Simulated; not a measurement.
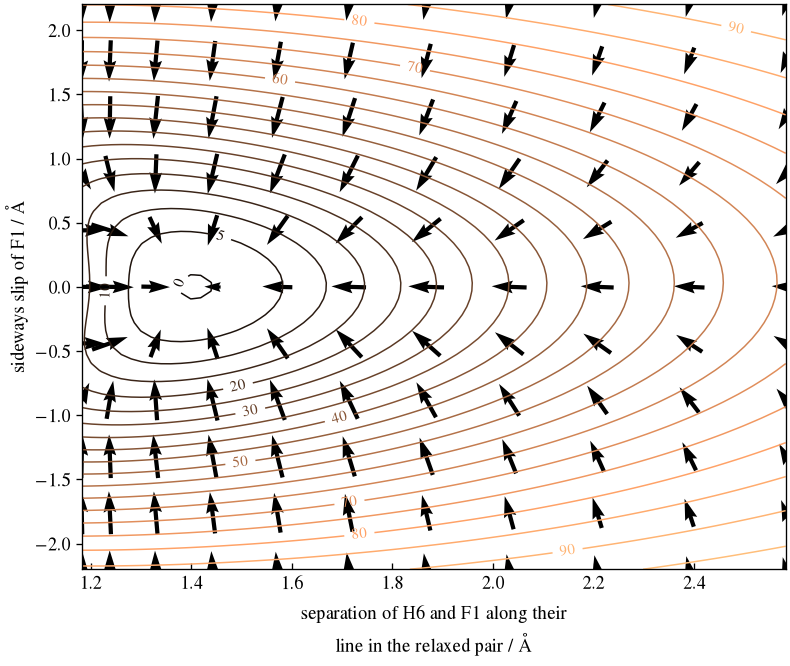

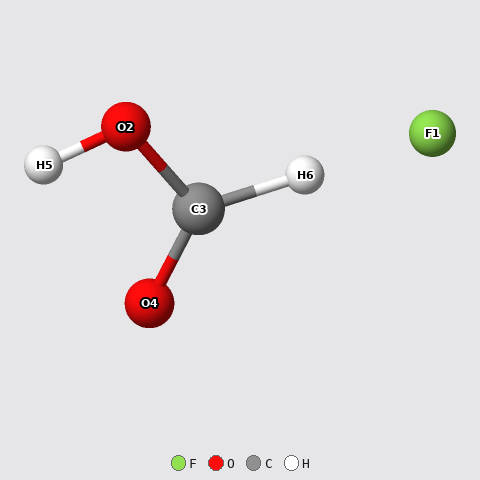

Energy landscape of the pair F···CH₂O₂, charge −1. The first coordinate is: separation of H6 and F1 along their line in the relaxed pair; the second: sideways slip of F1. Nothing is relaxed (both partners rigid). The grid has 11 × 11 points. Points are written as (first, second). All energies are given in kJ/mol relative to the lowest grid point. Computed with RKS PBE0-D4/def2-TZVPD.

Drawn: contour lines labelled in kJ/mol, arrows along the force (downhill), their lengths compressed. Between grid points the surface is interpolated. The second picture is the structure at the lowest point.

### Describe this landscape.

The lowest grid point is at (1.442 Å, 0.00 Å). It is the only kind of minimum in the scanned range. The highest grid point, (2.582 Å, −2.20 Å), lies 98 kJ/mol above the lowest. At the lowest point F1···H6 is 1.44 Å, a hydrogen-bond distance.

Each point was launched as `dft run input.yaml --threads 1 --pin off --max-ram 2560MiB --backend cpu --events-out ev --progress --plain --runs-dir out`. The whole map (121 points run) took 9.4 min on 1 thread of Arm Neoverse V2 (shared host).
